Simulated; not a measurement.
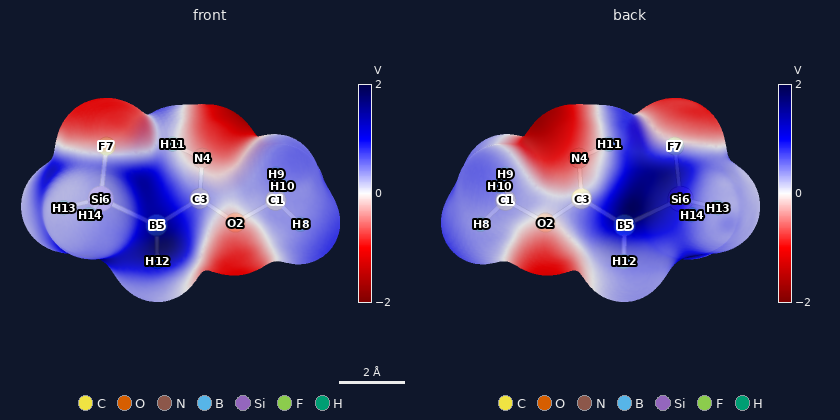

C2H7BFNOSi (SMILES COC(=N)B[SiH2]F). The molecular electrostatic potential painted on the density surface at 0.002 e/bohr³, seen from the front and from behind; the colour scale runs from red (negative) to blue (positive).

Level of theory: RKS B3LYP-D4/def2-SVP.

```yaml
atoms:
  - { symbol: C, position_ang: [-2.5494, 0.9109, -0.4803] }
  - { symbol: O, position_ang: [-1.3835, 0.2423, -0.9498] }
  - { symbol: C, position_ang: [-0.4342, -0.0488, -0.0376] }
  - { symbol: N, position_ang: [-0.6213, 0.2131, 1.2049] }
  - { symbol: B, position_ang: [0.7963, -0.8384, -0.5993] }
  - { symbol: Si, position_ang: [2.6191, -0.6232, 0.2270] }
  - { symbol: F, position_ang: [2.4570, 0.0751, 1.7093] }
  - { symbol: H, position_ang: [-3.1613, 1.1193, -1.3672] }
  - { symbol: H, position_ang: [-2.2870, 1.8476, 0.0371] }
  - { symbol: H, position_ang: [-3.1055, 0.2797, 0.2306] }
  - { symbol: H, position_ang: [0.2241, 0.0314, 1.7514] }
  - { symbol: H, position_ang: [0.6272, -1.6062, -1.5130] }
  - { symbol: H, position_ang: [3.3438, -1.9103, 0.4315] }
  - { symbol: H, position_ang: [3.4615, 0.2782, -0.6157] }
```

Which sites attract a positive test charge, and which a negative one?

Answer. A positive charge is drawn to the negative regions and a negative charge to the positive ones. The most negative region (about −1.6 V) lies over N4, the most positive (about +1.9 V) over B5 and Si6. N4 is a likely acceptor of a hydrogen bond.

Time and hardware: the B3LYP-D4/def2-SVP relaxation behind this (14 atoms in its input) took 4.1 min on 2 threads of Arm Neoverse N1, with a peak memory of 0.39 GiB. Command: `dft run input.yaml --threads 2 --pin off --max-ram 3072MiB --backend cpu --events-out ev --progress --plain --runs-dir out`. The host was shared, so the time is rough. The program was a development build.
